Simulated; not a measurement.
**AlCl2F: molecular dynamics**

Purpose: to follow the molecule's vibrations and see whether its bonds hold. The start is relaxed first. Runs: 166 steps of 2 fs at constant energy (fourth-order Milne integrator), with velocities drawn for 1500 K; 166 steps of 1 fs under a Nosé-Hoover thermostat at 300 K; 166 steps of 2 fs at constant energy, with velocities drawn for 100 K.

Method: RKS PBE0-D4/def2-SVP.

## (1) The structure to begin with

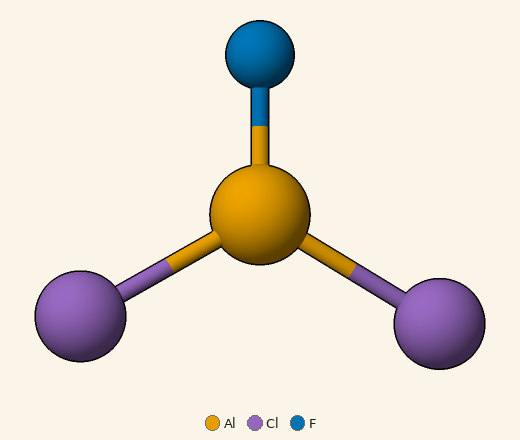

Start, viewed from a chosen angle; aluminium amber, chlorine purple, fluorine blue.

Coordinates:

```xyz
4

Al    0.0000    0.0000    0.0000
Cl    0.0000    0.0000    2.2300
Cl    1.9312    0.0000   -1.1150
F    -1.4635    0.0000   -0.8450
```

## (2) Relaxing the start

input.yaml reads:

```yaml
crystal:
  periodic: [false, false, false]
  atoms:
    - { symbol: Al, position_ang: [0.0, 0.0, 0.0] }
    - { symbol: Cl, position_ang: [0.0, 0.0, 2.23] }
    - { symbol: Cl, position_ang: [1.9312, 0.0, -1.115] }
    - { symbol: F, position_ang: [-1.4635, 0.0, -0.845] }
basis:
  gaussian: { orbitals: def2-SVP }
hamiltonian:
  xc: pbe0
  dispersion: d4
relax:
  f_tol: 0.02
  max_steps: 40
```

Command:

```
> dft run input.yaml --threads 1 --pin off --max-ram 2048MiB --backend cpu --events-out ev --progress --plain --runs-dir out
```

The log of the run (excerpt; [...] marks lines left out):

```text
Warning: RAYON_NUM_THREADS=1 ignored (pool sized by the plan → 1); use --threads N
[...]
Functional definition: PBE0
[...]
650 factors; integrals over basis functions are off by at most 2.9e-4 eV
[...]
mean field -34338.47128543 eV, -1261.9155442878 hartree, gradient 2.9e-5 eV, S^2 0.000000; 0 other end points of the search recorded, 0 dependent functions left out
[...]
reference -34338.47131041 eV, -1261.9155452056 hartree; 28, 28 occupied and 40, 40 virtual orbitals, 650 factors
relax step   1: F+E_penalty+E_count = -34338.55828154 eV  Δ(F+E_penalty+E_count) = +0.000e0 eV  max|allowed force component| = 2.219e0 eV/Å  Δτ_max = 0.0000 Å  (26 SCF iters, accepted)
[...]
relax step   4: F+E_penalty+E_count = -34338.97805159 eV  Δ(F+E_penalty+E_count) = -1.601e-3 eV  max|allowed force component| = 2.416e-2 eV/Å  Δτ_max = 0.0077 Å  (24 SCF iters, accepted)
[...]
relax step   5: F+E_penalty+E_count = -34338.97806640 eV  Δ(F+E_penalty+E_count) = -1.481e-5 eV  max|allowed force component| = 1.444e-3 eV/Å  Δτ_max = 0.0006 Å  (20 SCF iters, accepted)
650 factors; integrals over basis functions are off by at most 2.7e-4 eV
mean field -34338.88679403 eV, -1261.9308139471 hartree, gradient 5.1e-5 eV, S^2 0.000000; 1 other end points of the search recorded, 0 dependent functions left out
[...]
reference -34338.88681899 eV, -1261.9308148646 hartree; 28, 28 occupied and 40, 40 virtual orbitals, 650 factors
Total energy: -34338.97809137 eV, -1261.9341690623 hartree
Atom 0 at     0.037218    -0.000000     0.021481 Å, force    -0.001444     0.000000    -0.000835 eV/Å
Atom 1 at     0.006423     0.000000     2.093147 Å, force     0.000663    -0.000000    -0.000133 eV/Å
Atom 2 at     1.815941     0.000000    -1.041013 Å, force     0.000216    -0.000000     0.000641 eV/Å
Atom 3 at    -1.391881     0.000000    -0.803615 Å, force     0.000565    -0.000000     0.000327 eV/Å
Dipole moment:     0.081917     0.000000     0.047295 e Å
```

Run time: 19 s. Hardware: 1 thread of Arm Neoverse N1, shared host; peak memory 0.13 GiB.

The steps of the relaxation:

| step | energy from step 1 (eV) | largest force component (eV/Å) |
| --- | --- | --- |
| 1 | 0.0000 | 2.2188 |
| 2 | -0.4030 | 0.5498 |
| 3 | -0.4182 | 0.2696 |
| 4 | -0.4198 | 0.0242 |
| 5 | -0.4198 | 0.0014 |

Step 1 is the start.

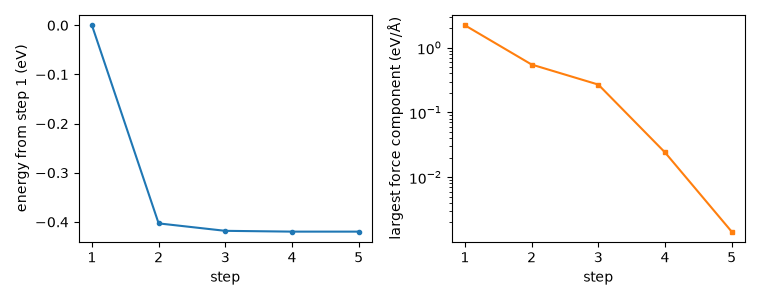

Energy and largest force along the relaxation.

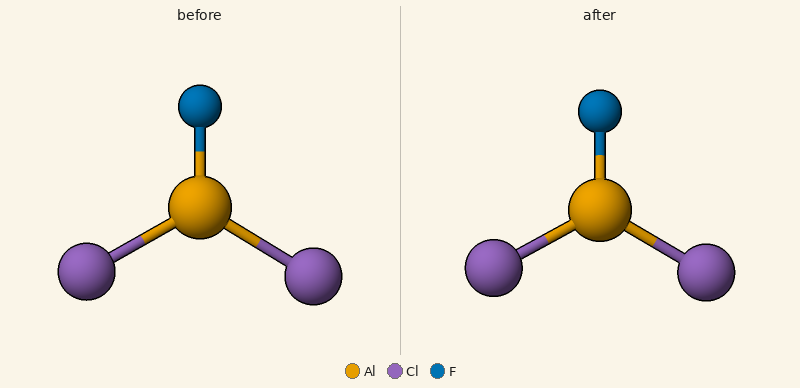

The structure before (left) and after (right), drawn at the same scale.

After: Bond lengths: Al1–Cl2 2.072 Å, Al1–Cl3 2.072 Å, Al1–F4 1.650 Å. Angles: Cl2–Al1–Cl3 121.7°, Cl2–Al1–F4 119.1°, Cl3–Al1–F4 119.1°.

## (3) Run 1

166 steps of 2 fs at constant energy (fourth-order milne integrator), with velocities drawn for 1500 K, from the relaxed start.

input.yaml reads:

```yaml
crystal:
  periodic: [false, false, false]
  atoms:
    - { symbol: Al, position_ang: [0.037218, 0.0, 0.021481] }
    - { symbol: Cl, position_ang: [0.006423, 0.0, 2.093147] }
    - { symbol: Cl, position_ang: [1.815941, 0.0, -1.041013] }
    - { symbol: F, position_ang: [-1.391881, 0.0, -0.803615] }
basis:
  gaussian: { orbitals: def2-SVP }
hamiltonian:
  xc: pbe0
  dispersion: d4
md:
  timestep: 2.0
  n_steps: 166
  ensemble: nve_milne
  temperature: 1500.0
  initial_velocities: maxwell_boltzmann
  seed: 267237
```

Command:

```
> dft run input.yaml --threads 1 --pin off --max-ram 2048MiB --backend cpu --events-out ev --progress --plain --runs-dir out
```

The log of the run (excerpt; [...] marks lines left out):

```text
Warning: RAYON_NUM_THREADS=1 ignored (pool sized by the plan → 1); use --threads N
[...]
Functional definition: PBE0
[...]
646 factors; integrals over basis functions are off by at most 4.1e-4 eV
[...]
mean field -34338.88679467 eV, -1261.9308139708 hartree, gradient 1.9e-5 eV, S^2 0.000000; 0 other end points of the search recorded, 0 dependent functions left out
[...]
reference -34338.88681964 eV, -1261.9308148883 hartree; 28, 28 occupied and 40, 40 virtual orbitals, 646 factors
md step     0: t =     0.00 fs  T =  1500.0 K  F+E_penalty+E_count = -34338.97806704 eV  E_kin = 0.387780 eV  conserved = -34338.59028705 eV  (25 SCF iters)
[...]
md step    21: t =    42.00 fs  T =   423.5 K  F+E_penalty+E_count = -34338.70005277 eV  E_kin = 0.109487 eV  conserved = -34338.59056580 eV  (28 SCF iters)
[...]
md step    42: t =    84.00 fs  T =   879.7 K  F+E_penalty+E_count = -34338.81782015 eV  E_kin = 0.227411 eV  conserved = -34338.59040872 eV  (28 SCF iters)
[...]
md step    63: t =   126.00 fs  T =   771.6 K  F+E_penalty+E_count = -34338.78986009 eV  E_kin = 0.199481 eV  conserved = -34338.59037899 eV  (28 SCF iters)
[...]
md step    83: t =   166.00 fs  T =   449.2 K  F+E_penalty+E_count = -34338.70644980 eV  E_kin = 0.116118 eV  conserved = -34338.59033139 eV  (28 SCF iters)
md step    84: t =   168.00 fs  T =   223.0 K  F+E_penalty+E_count = -34338.64801863 eV  E_kin = 0.057662 eV  conserved = -34338.59035670 eV  (29 SCF iters)
```

## (4) The output, continued: dynamics from the start

Output, continued (excerpt; [...] marks lines left out):

```text
md step    85: t =   170.00 fs  T =    72.4 K  F+E_penalty+E_count = -34338.60919532 eV  E_kin = 0.018712 eV  conserved = -34338.59048369 eV  (29 SCF iters)
[...]
md step   105: t =   210.00 fs  T =  1193.0 K  F+E_penalty+E_count = -34338.89880024 eV  E_kin = 0.308410 eV  conserved = -34338.59039055 eV  (28 SCF iters)
[...]
md step   125: t =   250.00 fs  T =   278.7 K  F+E_penalty+E_count = -34338.66255638 eV  E_kin = 0.072059 eV  conserved = -34338.59049707 eV  (25 SCF iters)
[...]
md step   145: t =   290.00 fs  T =  1111.6 K  F+E_penalty+E_count = -34338.87774238 eV  E_kin = 0.287382 eV  conserved = -34338.59036058 eV  (28 SCF iters)
[...]
md step   165: t =   330.00 fs  T =   710.9 K  F+E_penalty+E_count = -34338.77405672 eV  E_kin = 0.183772 eV  conserved = -34338.59028497 eV  (28 SCF iters)
[...]
md step   166: t =   332.00 fs  T =   755.9 K  F+E_penalty+E_count = -34338.78582810 eV  E_kin = 0.195406 eV  conserved = -34338.59042225 eV  (25 SCF iters)
Total energy: -34338.78585321 eV, -1261.9271044405 hartree
Atom 0 at     0.040355    -0.041933    -0.065334 Å, force     0.050147     0.206571     2.914673 eV/Å
Atom 1 at     0.013641     0.013951     2.143625 Å, force     0.042362    -0.110770    -1.851270 eV/Å
Atom 2 at     1.818069     0.005960    -1.037826 Å, force     0.676319    -0.048569    -0.498203 eV/Å
Atom 3 at    -1.413775     0.022400    -0.780455 Å, force    -0.768828    -0.047232    -0.565200 eV/Å
Dipole moment:     0.123718    -0.066723    -0.188587 e Å
```

It took 9.3 min on 1 thread of Arm Neoverse N1, shared host; peak memory 0.13 GiB.

## (5) What the atoms did

One step in 7; energies are changes from step 0:

| time (fs) | T (K) | potential energy change (meV/atom) | total energy change (meV/atom) |
| --- | --- | --- | --- |
| 0.0 | 1500 | 0.0 | 0.00 |
| 14.0 | 550 | 61.3 | -0.04 |
| 28.0 | 765 | 47.5 | -0.03 |
| 42.0 | 424 | 69.5 | -0.07 |
| 56.0 | 1104 | 25.5 | -0.06 |
| 70.0 | 640 | 55.5 | -0.05 |
| 84.0 | 880 | 40.1 | -0.03 |
| 98.0 | 355 | 73.9 | -0.04 |
| 112.0 | 1144 | 23.0 | -0.03 |
| 126.0 | 772 | 47.1 | -0.02 |
| 140.0 | 583 | 59.2 | -0.03 |
| 154.0 | 927 | 37.0 | -0.04 |
| 168.0 | 223 | 82.5 | -0.02 |
| 182.0 | 1013 | 31.5 | 0.01 |
| 196.0 | 521 | 63.3 | -0.01 |
| 210.0 | 1193 | 19.8 | -0.03 |
| 224.0 | 575 | 59.8 | -0.02 |
| 238.0 | 1102 | 25.7 | 0.01 |
| 252.0 | 471 | 66.5 | -0.02 |
| 266.0 | 873 | 40.5 | -0.05 |
| 280.0 | 379 | 72.4 | -0.04 |
| 294.0 | 716 | 50.7 | -0.01 |
| 308.0 | 937 | 36.4 | -0.04 |
| 322.0 | 541 | 61.9 | -0.04 |
| 332.0 | 756 | 48.1 | -0.03 |

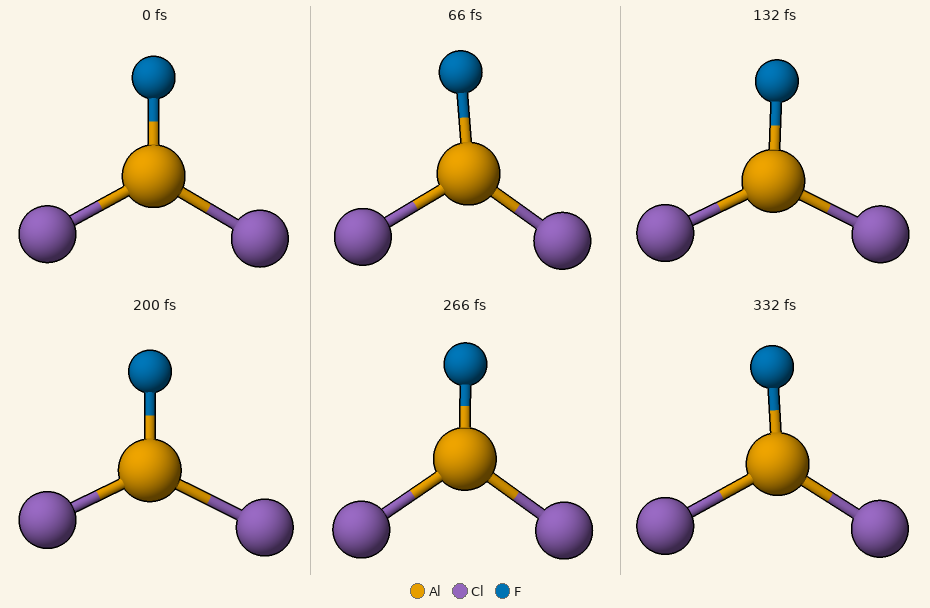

Six frames of the run, seen from a chosen angle. Sticks join atoms within a bonding distance in each frame.

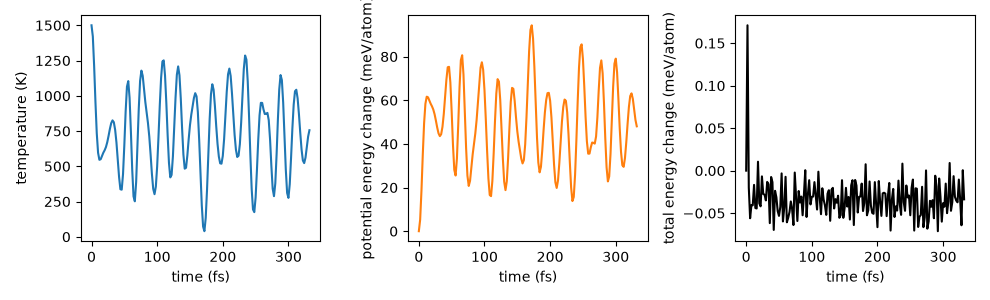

Traces against time; each panel has its own scale.

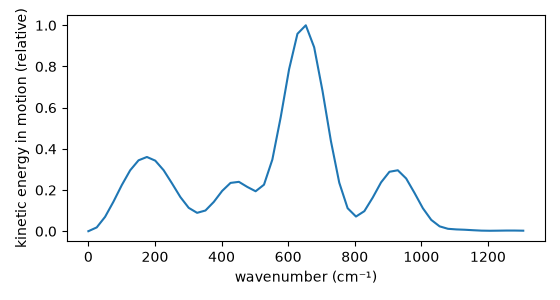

Power spectrum of the mass-weighted velocities; a run of 332 fs resolves no finer than about 200 cm⁻¹.

Maxima of the velocity power spectrum (cm⁻¹, relative height; resolution about 200 cm⁻¹): 180 (36), 450 (24), 650 (100), 930 (30).

## (6) Positions and forces

Positions (Å) and forces (eV/Å):

```xyz
4
time_fs=42.0 T=424 dE=0.2780
Al   -0.075   -0.071    0.014    2.542    0.290   -1.897
Cl    0.076    0.013    1.989   -0.092   -0.041    2.116
Cl    1.885    0.020   -0.953   -1.563   -0.176    0.411
F    -1.490    0.039   -0.762   -0.886   -0.073   -0.630
4
time_fs=84.0 T=880 dE=0.1602
Al   -0.079    0.041    0.005    2.894   -0.198    0.240
Cl    0.081   -0.009    2.077   -0.289    0.070   -0.111
Cl    1.857   -0.009   -0.988   -1.410    0.099    0.504
F    -1.442   -0.025   -0.849   -1.195    0.028   -0.634
4
time_fs=124.0 T=569 dE=0.2405
Al    0.088    0.037   -0.011   -1.342   -0.135    3.204
Cl   -0.008   -0.009    2.146    0.109    0.089   -1.326
Cl    1.744   -0.004   -1.054    2.418    0.014   -1.331
F    -1.303   -0.026   -0.830   -1.186    0.032   -0.547
4
time_fs=166.0 T=449 dE=0.2716
Al    0.147   -0.063   -0.006   -2.187    0.417    1.785
Cl   -0.097    0.019    2.200    0.521   -0.164   -1.968
Cl    1.826    0.017   -1.160    0.518   -0.075   -0.155
F    -1.374    0.023   -0.742    1.149   -0.178    0.338
4
time_fs=208.0 T=1153 dE=0.0897
Al    0.101    0.003    0.062   -1.580   -0.035   -1.694
Cl   -0.033    0.001    2.068    0.117    0.007    1.338
Cl    1.807    0.003   -1.079    0.345    0.008   -0.108
F    -1.392   -0.012   -0.742    1.117    0.020    0.465
4
time_fs=248.0 T=175 dE=0.3425
Al   -0.061    0.064    0.071    0.035   -0.476   -3.515
Cl    0.086   -0.011    2.074   -0.202    0.056    1.252
Cl    1.866   -0.015   -1.006   -1.659    0.162    0.792
F    -1.494   -0.044   -0.904    1.825    0.259    1.471
4
time_fs=290.0 T=1112 dE=0.1003
Al   -0.044   -0.043    0.021    0.413    0.197   -1.413
Cl    0.109    0.011    2.020   -0.229   -0.035    1.501
Cl    1.801    0.011   -0.942   -0.141   -0.075   -0.196
F    -1.441    0.020   -0.853   -0.043   -0.086    0.108
4
time_fs=332.0 T=756 dE=0.1922
Al    0.040   -0.042   -0.065    0.050    0.207    2.915
Cl    0.014    0.014    2.144    0.042   -0.111   -1.851
Cl    1.818    0.006   -1.038    0.676   -0.049   -0.498
F    -1.414    0.022   -0.780   -0.769   -0.047   -0.565
```

On run 1: The temperature starts at 1500 K and averages 716 K in the second half, where it ranges from 40 to 1286 K. About half is expected from a start at a minimum: kinetic energy passes into potential energy until both shares match. The total energy strays from its start by at most 0.17 meV/atom, 0.4 % of the mean kinetic energy, which is good for a step of 2 fs. The bonds all hold.

## (7) Run 2

166 steps of 1 fs under a Nosé-Hoover thermostat at 300 K, from the relaxed start.

input.yaml: that of step 3 with these lines changed.

```diff
@@ -13,7 +13,8 @@
 md:
-  timestep: 2.0
+  timestep: 1.0
   n_steps: 166
-  ensemble: nve_milne
-  temperature: 1500.0
+  ensemble: nvt_nose_hoover
+  temperature: 300.0
   initial_velocities: maxwell_boltzmann
-  seed: 267237
+  seed: 168003
+  nose_hoover: { tau: 3.0, chain_length: 1 }
```

Command:

```
> dft run input.yaml --threads 1 --pin off --max-ram 2048MiB --backend cpu --events-out ev --progress --plain --runs-dir out
```

The log of the run (excerpt; [...] marks lines left out):

```text
Warning: RAYON_NUM_THREADS=1 ignored (pool sized by the plan → 1); use --threads N
[...]
Functional definition: PBE0
[...]
646 factors; integrals over basis functions are off by at most 4.1e-4 eV
[...]
mean field -34338.88679467 eV, -1261.9308139708 hartree, gradient 1.9e-5 eV, S^2 0.000000; 0 other end points of the search recorded, 0 dependent functions left out
[...]
reference -34338.88681964 eV, -1261.9308148883 hartree; 28, 28 occupied and 40, 40 virtual orbitals, 646 factors
md step     0: t =     0.00 fs  T =   300.0 K  F+E_penalty+E_count = -34338.97806704 eV  E_kin = 0.077556 eV  conserved = -34338.90051105 eV  (25 SCF iters)
[...]
md step    21: t =    21.00 fs  T =   273.4 K  F+E_penalty+E_count = -34338.90328022 eV  E_kin = 0.070685 eV  conserved = -34338.90040652 eV  (22 SCF iters)
[...]
md step    42: t =    42.00 fs  T =   295.3 K  F+E_penalty+E_count = -34338.86480340 eV  E_kin = 0.076350 eV  conserved = -34338.90040543 eV  (23 SCF iters)
[...]
md step    63: t =    63.00 fs  T =   376.2 K  F+E_penalty+E_count = -34338.77992613 eV  E_kin = 0.097259 eV  conserved = -34338.90017530 eV  (23 SCF iters)
[...]
md step    82: t =    82.00 fs  T =   260.0 K  F+E_penalty+E_count = -34338.88189597 eV  E_kin = 0.067208 eV  conserved = -34338.90047296 eV  (23 SCF iters)
md step    83: t =    83.00 fs  T =   256.0 K  F+E_penalty+E_count = -34338.88087510 eV  E_kin = 0.066174 eV  conserved = -34338.90045051 eV  (23 SCF iters)
```

## (8) More of the same log: dynamics from the start

Output, continued (excerpt; [...] marks lines left out):

```text
md step    84: t =    84.00 fs  T =   258.6 K  F+E_penalty+E_count = -34338.87942147 eV  E_kin = 0.066851 eV  conserved = -34338.90042723 eV  (23 SCF iters)
[...]
md step   104: t =   104.00 fs  T =   371.9 K  F+E_penalty+E_count = -34338.86869884 eV  E_kin = 0.096137 eV  conserved = -34338.90035973 eV  (23 SCF iters)
[...]
md step   124: t =   124.00 fs  T =   270.7 K  F+E_penalty+E_count = -34338.94126860 eV  E_kin = 0.069979 eV  conserved = -34338.90043250 eV  (23 SCF iters)
[...]
md step   144: t =   144.00 fs  T =   363.9 K  F+E_penalty+E_count = -34338.93101881 eV  E_kin = 0.094074 eV  conserved = -34338.90038030 eV  (23 SCF iters)
[...]
md step   164: t =   164.00 fs  T =   292.3 K  F+E_penalty+E_count = -34338.92544478 eV  E_kin = 0.075563 eV  conserved = -34338.90043046 eV  (22 SCF iters)
[...]
md step   165: t =   165.00 fs  T =   312.7 K  F+E_penalty+E_count = -34338.92414187 eV  E_kin = 0.080834 eV  conserved = -34338.90043596 eV  (22 SCF iters)
[...]
md step   166: t =   166.00 fs  T =   331.6 K  F+E_penalty+E_count = -34338.92280199 eV  E_kin = 0.085718 eV  conserved = -34338.90044511 eV  (25 SCF iters)
Total energy: -34338.92282687 eV, -1261.9321381297 hartree
Atom 0 at    -0.033094    -0.050651    -0.012036 Å, force     1.100157     0.251705     0.077800 eV/Å
Atom 1 at     0.070769     0.006909     2.041404 Å, force    -0.211605    -0.082297     0.366798 eV/Å
Atom 2 at     1.832586     0.004857    -0.953587 Å, force    -0.346909    -0.096549    -0.101918 eV/Å
Atom 3 at    -1.443149     0.049980    -0.822596 Å, force    -0.541643    -0.072859    -0.342680 eV/Å
Dipole moment:    -0.016383    -0.086658     0.014530 e Å
```

Wall time 8.7 min (1 thread of Arm Neoverse N1, shared host); peak memory 0.13 GiB.

## (9) Frames and traces

The trajectory, every 12 steps (energies from step 0):

| time (fs) | T (K) | potential energy change (meV/atom) | conserved energy change (meV/atom) |
| --- | --- | --- | --- |
| 0.0 | 300 | 0.0 | 0.00 |
| 12.0 | 331 | 10.3 | 0.03 |
| 24.0 | 321 | 21.1 | 0.03 |
| 36.0 | 295 | 25.3 | 0.02 |
| 48.0 | 304 | 32.4 | 0.04 |
| 60.0 | 243 | 44.1 | 0.05 |
| 72.0 | 253 | 39.6 | 0.06 |
| 84.0 | 259 | 24.7 | 0.02 |
| 96.0 | 243 | 25.6 | 0.02 |
| 108.0 | 285 | 26.2 | 0.04 |
| 120.0 | 281 | 12.2 | 0.02 |
| 132.0 | 292 | 2.7 | 0.00 |
| 144.0 | 364 | 11.8 | 0.03 |
| 156.0 | 318 | 10.4 | 0.00 |
| 166.0 | 332 | 13.8 | 0.02 |

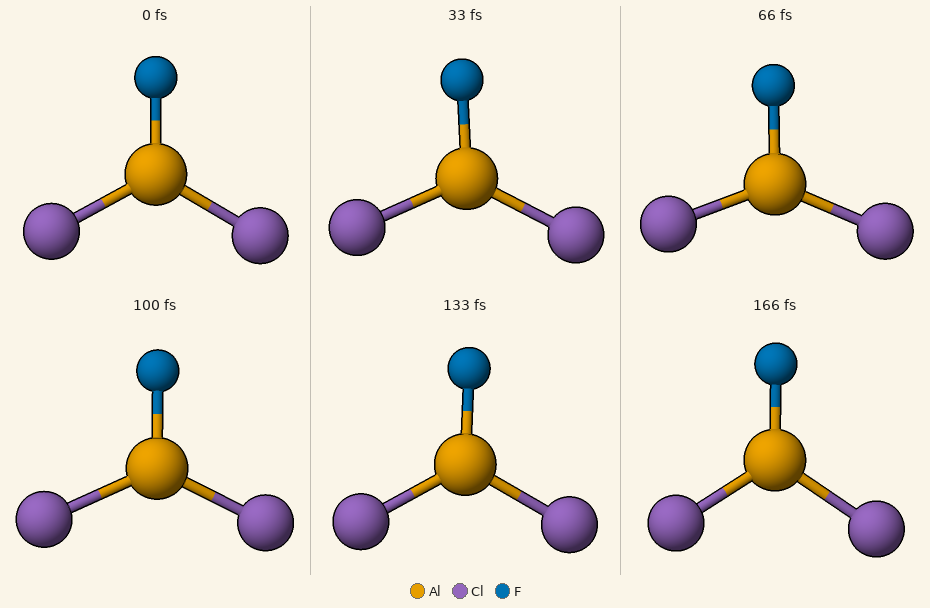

Six frames of the run, seen from a chosen angle. Sticks join atoms within a bonding distance in each frame.

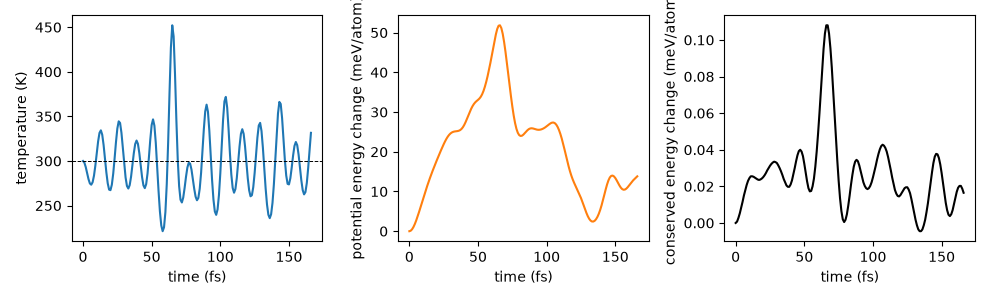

Traces against time; each panel has its own scale. The dashed line is the set temperature.

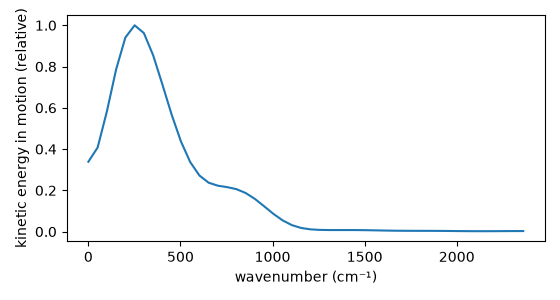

Power spectrum of the mass-weighted velocities; a run of 166 fs resolves no finer than about 400 cm⁻¹.

Maxima of the velocity power spectrum (cm⁻¹, relative height; resolution about 400 cm⁻¹): 250 (100).

[end of part 1 of 2]
